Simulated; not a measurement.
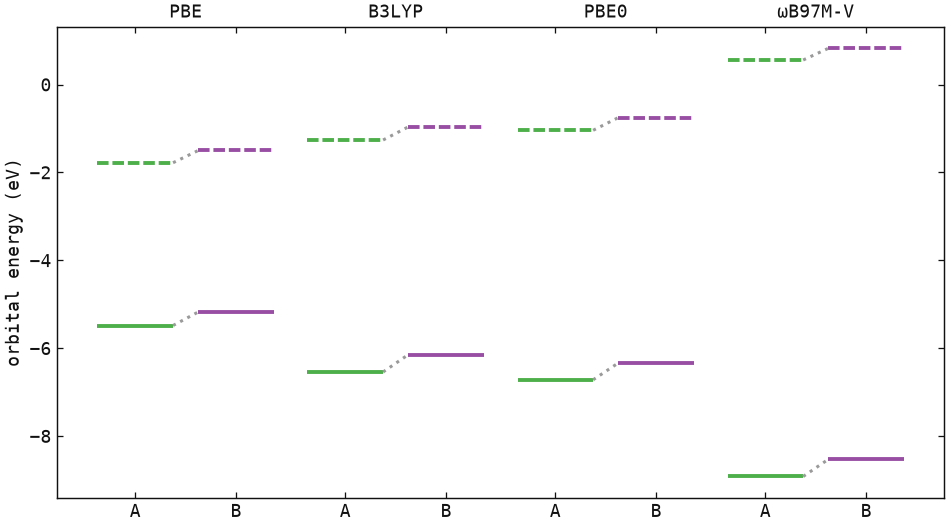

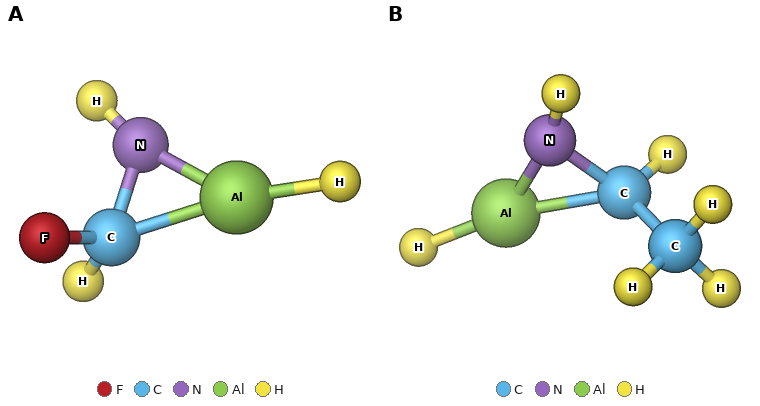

One change: A, CH₃AlFN (SMILES F[C@H]1[NH][AlH]1), becomes B, C₂H₆AlN (SMILES C[C@@H]1[NH][AlH]1). F on C is replaced by CH₃. HOMO (solid) and LUMO (dashed) computed in def2-TZVPP at PBE0-D4/def2-TZVP geometries, both minima by their frequencies, gas phase. Empty levels above zero depend strongly on the basis.

> What does the change do to HOMO and LUMO?

PBE: the HOMO rises by 0.31 eV, the LUMO rises by 0.28 eV, and the separation goes from 3.70 to 3.67 eV. B3LYP: the HOMO rises by 0.39 eV, the LUMO rises by 0.30 eV, and the separation goes from 5.28 to 5.18 eV. PBE0: the HOMO rises by 0.38 eV, the LUMO rises by 0.29 eV, and the separation goes from 5.68 to 5.58 eV. ωB97M-V: the HOMO rises by 0.39 eV, the LUMO rises by 0.27 eV, and the separation goes from 9.48 to 9.35 eV.

> Do the functionals agree on the effect?

They agree on the direction for both levels; the HOMO shift lies between 0.31 and 0.39 eV and the LUMO shift between 0.27 and 0.30 eV, while the separations themselves differ by up to 5.8 eV between functionals.
